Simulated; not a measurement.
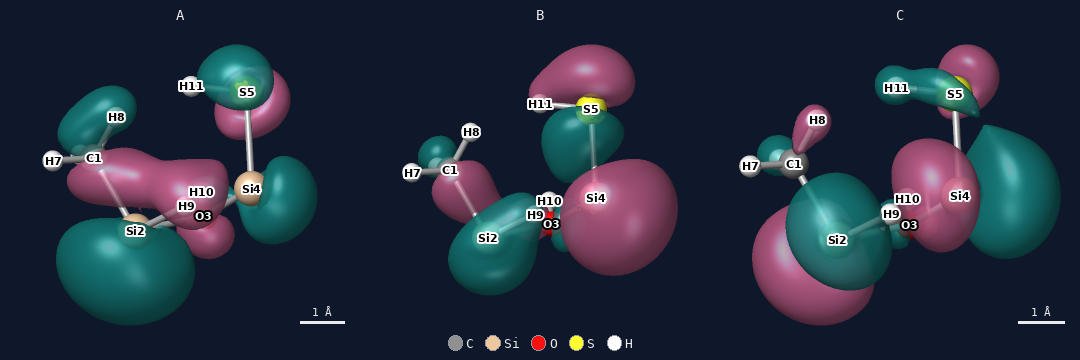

Figure. CH6OSSi2. Three frontier orbitals at ±0.08 Å⁻³ᐟ² (teal and pink are the two phases), in no order.

Theory: RKS BLYP/def2-SVP.

```
atom    x (Å)    y (Å)    z (Å)
   C  -1.5678  -0.3238   0.4305
  Si  -0.0992  -0.3108   1.7042
   O   1.3066  -1.0462   0.5631
  Si   2.0220   0.6289   0.0403
   S   1.1449   0.8149  -2.0113
   H  -1.8204  -1.3713   0.1508
   H  -2.4606   0.0765   0.9597
   H  -1.4439   0.2658  -0.5021
   H   0.7144   1.0822   1.1404
   H   1.0871  -1.6791  -0.1531
   H  -0.0644   0.1952  -1.8603
```

> Which picture is the HOMO−1, the HOMO and the LUMO?

B is the HOMO−1 (−5.66 eV). By Hirshfeld shares it lies mainly on Si4 (about 50 %), S5 (about 20 %) and Si2 (about 10 %). A is the HOMO (−5.06 eV). It lies mainly on Si2 (about 55 %), Si4 (about 10 %), C1 (about 10 %), S5 (about 10 %) and O3 (about 5 %). C is the LUMO (−2.07 eV). It lies mainly on Si2 (about 40 %), Si4 (about 35 %) and S5 (about 5 %).

> What is the HOMO–LUMO gap?

2.99 eV between the orbital energies.

Cost: the BLYP/def2-SVP relaxation behind this (11 atoms in its input) needed 29 s of wall time on 2 threads of AMD EPYC 9R45 (Zen 5), with a peak memory of 0.18 GiB. Command: `dft run input.yaml --threads 2 --pin off --max-ram 3072MiB --backend cpu --events-out ev --progress --plain --runs-dir out`. The host was shared, and the program was a development build.
